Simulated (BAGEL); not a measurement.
# SiH2Se2 (SMILES [SiH2]1[Se][Se]1) at RI-MP2/def2-SVP (density fitting with qzvpp-jkfit)

Aim: the energy change on altering one bond length of SiH2Se2 at RI-MP2/def2-SVP (density fitting with qzvpp-jkfit), from 2 runs. 

The results are computed with BAGEL 1.2.2.

4 further runs of the same task are left out: 4 set aside as unsound or not needed.

**1. The molecule**

SiH2Se2: 5 atoms, total charge 0, spin state singlet. As SMILES, `[SiH2]1[Se][Se]1`. Geometry: relaxed at PBE0-D4/def2-TZVP.

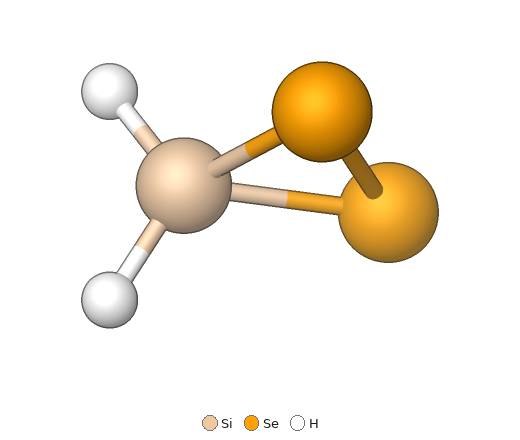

Viewed from a chosen angle; silicon light orange, selenium orange, hydrogen white.

**2. A single-point energy at RI-MP2/def2-SVP (density fitting with qzvpp-jkfit)**

job.json reads:

```json
{ "bagel": [

{
  "title": "molecule",
  "basis": "svp",
  "df_basis": "qzvpp-jkfit",
  "angstrom": true,
  "geometry": [
    { "atom": "Si", "xyz": [   -0.285700,    0.210100,   -0.219600 ] },
    { "atom": "Se", "xyz": [    0.766600,   -0.161600,    1.722700 ] },
    { "atom": "Se", "xyz": [    1.269100,   -1.400500,   -0.298800 ] },
    { "atom": "H", "xyz": [   -1.702600,   -0.198700,   -0.321300 ] },
    { "atom": "H", "xyz": [    0.002500,    1.477000,   -0.924400 ] }
  ]
},
{
  "title": "hf"
},
{
  "title": "mp2",
  "ncore": 23
}

]}
```

Run with:

```
BAGEL_NUM_THREADS=1 BAGEL job.json > job.out
```

Output:

```text
* using 1 threads per process

  ===============================================================
  ===============================================================

  *** Geometry ***

  { "atom" : "Si", "xyz" : [     -0.539895,      0.397031,     -0.414984 ] },
  { "atom" : "Se", "xyz" : [      1.448664,     -0.305380,      3.255431 ] },
  { "atom" : "Se", "xyz" : [      2.398251,     -2.646561,     -0.564650 ] },
  { "atom" : "H", "xyz" : [     -3.217448,     -0.375489,     -0.607169 ] },
  { "atom" : "H", "xyz" : [      0.004724,      2.791125,     -1.746863 ] },

  Number of auxiliary basis functions:      696

  Since a DF basis is specified, we compute 2- and 3-index integrals:
    o Being stored without compression. Storage requirement is 0.047 GB

  Number of basis functions:       92
  Number of electrons      :       84

    * METHOD: MOLECULE                             0.53

  *** RHF ***

  === Nuclear Repulsion ===
   509.9885070595

      * DIIS with orbital gradients will be used.

  === RHF iteration (svp) ===
      0      -5089.09197153          0.00651109           0.21
      1      -5089.12593948          0.00270200           0.21
      2      -5089.13226331          0.00084318           0.20
      3      -5089.13303428          0.00015307           0.21
      4      -5089.13307220          0.00006372           0.21
      5      -5089.13308421          0.00002867           0.21
      6      -5089.13308713          0.00000723           0.21
      7      -5089.13308727          0.00000193           0.21
      8      -5089.13308728          0.00000063           0.21
      9      -5089.13308728          0.00000015           0.21
     10      -5089.13308728          0.00000006           0.21
     11      -5089.13308728          0.00000002           0.21
     12      -5089.13308728          0.00000001           0.21
    * SCF iteration converged.

    * Permanent dipole moment:
           (    0.640673,    -0.487172,     0.457898) a.u.

    * METHOD: HF                                   3.07

  *** RHF ***

  === Nuclear Repulsion ===
   509.9885070595

      * DIIS with orbital gradients will be used.

  === RHF iteration (svp) ===
      0      -5089.13308728          0.00000001           0.21
    * SCF iteration converged.

    * Permanent dipole moment:
           (    0.640674,    -0.487173,     0.457898) a.u.

  === DF-MP2 calculation ===

    * freezing 23 orbitals
    * 3-index integral transformation done
    * assembly done

      MP2 correlation energy:   -0.5574068527      0.08

      MP2 total energy:       -5089.6904941295

    * METHOD: MP2                                  0.50

  ===============================================================
```

Wall time 4.5 s (1 thread of Arm Neoverse V1, shared host); peak memory 0.21 GiB.

**3. The distorted shape**

job.json reads:

```json
{ "bagel": [

{
  "title": "molecule",
  "basis": "svp",
  "df_basis": "qzvpp-jkfit",
  "angstrom": true,
  "geometry": [
    { "atom": "Si", "xyz": [      -0.073190,       0.271413,      -0.204347 ] },
    { "atom": "Se", "xyz": [       0.979110,      -0.100287,       1.737953 ] },
    { "atom": "Se", "xyz": [       1.481610,      -1.339187,      -0.283547 ] },
    { "atom": "H", "xyz": [      -1.702600,      -0.198700,      -0.321300 ] },
    { "atom": "H", "xyz": [       0.215010,       1.538313,      -0.909147 ] }
  ]
},

{
  "title": "hf"
},

{
  "title": "mp2",
  "ncore": 23
}

]}
```

Run with:

```
BAGEL_NUM_THREADS=1 BAGEL job.json > job.out
```

Output:

```text
* using 1 threads per process

  ===============================================================
  ===============================================================

  *** Geometry ***

  { "atom" : "Si", "xyz" : [     -0.138309,      0.512896,     -0.386160 ] },
  { "atom" : "Se", "xyz" : [      1.850250,     -0.189515,      3.284255 ] },
  { "atom" : "Se", "xyz" : [      2.799837,     -2.530697,     -0.535826 ] },
  { "atom" : "H", "xyz" : [     -3.217448,     -0.375489,     -0.607169 ] },
  { "atom" : "H", "xyz" : [      0.406310,      2.906990,     -1.718039 ] },

  Number of auxiliary basis functions:      696

  Since a DF basis is specified, we compute 2- and 3-index integrals:
    o Being stored without compression. Storage requirement is 0.047 GB

  Number of basis functions:       92
  Number of electrons      :       84

    * METHOD: MOLECULE                             0.53

  *** RHF ***

  === Nuclear Repulsion ===
   508.7325803138

      * DIIS with orbital gradients will be used.

  === RHF iteration (svp) ===
      0      -5089.07635702          0.00652316           0.22
      1      -5089.11046044          0.00282763           0.21
      2      -5089.11743727          0.00082304           0.21
      3      -5089.11822853          0.00015843           0.22
      4      -5089.11827037          0.00006634           0.21
      5      -5089.11828376          0.00002981           0.21
      6      -5089.11828691          0.00000724           0.21
      7      -5089.11828704          0.00000199           0.21
      8      -5089.11828705          0.00000068           0.21
      9      -5089.11828705          0.00000019           0.20
     10      -5089.11828705          0.00000010           0.21
     11      -5089.11828705          0.00000005           0.22
     12      -5089.11828705          0.00000003           0.21
     13      -5089.11828705          0.00000001           0.22
    * SCF iteration converged.

    * Permanent dipole moment:
           (    0.504594,    -0.500488,     0.432229) a.u.

    * METHOD: HF                                   3.34

  *** RHF ***

  === Nuclear Repulsion ===
   508.7325803138

      * DIIS with orbital gradients will be used.

  === RHF iteration (svp) ===
      0      -5089.11828705          0.00000001           0.21
    * SCF iteration converged.

    * Permanent dipole moment:
           (    0.504595,    -0.500488,     0.432230) a.u.

  === DF-MP2 calculation ===

    * freezing 23 orbitals
    * 3-index integral transformation done
    * assembly done

      MP2 correlation energy:   -0.5586127409      0.08

      MP2 total energy:       -5089.6768997916

    * METHOD: MP2                                  0.52

  ===============================================================
```

Wall time 4.8 s (1 thread of Arm Neoverse V1, shared host); peak memory 0.21 GiB.

**4. Summary of results**

Level: RI-MP2/def2-SVP (density fitting with qzvpp-jkfit), 23 core orbitals frozen.

| quantity | value |
| --- | --- |
| first shape: total energy | -5089.69049 Eh |
| first shape: correlation energy (23 core orbitals frozen) | -557.4 mEh |
| distorted shape: total energy | -5089.67690 Eh |
| distorted shape: correlation energy (23 core orbitals frozen) | -558.6 mEh |
| energy change with the Si1–H4 bond stretched from 1.478 to 1.700 Å | 0.370 eV |

In words: With the Si1–H4 bond stretched from 1.478 to 1.700 Å the energy rises by 0.37 eV (35.7 kJ/mol). The first shape isn't relaxed at this level, so the change isn't measured from a minimum.
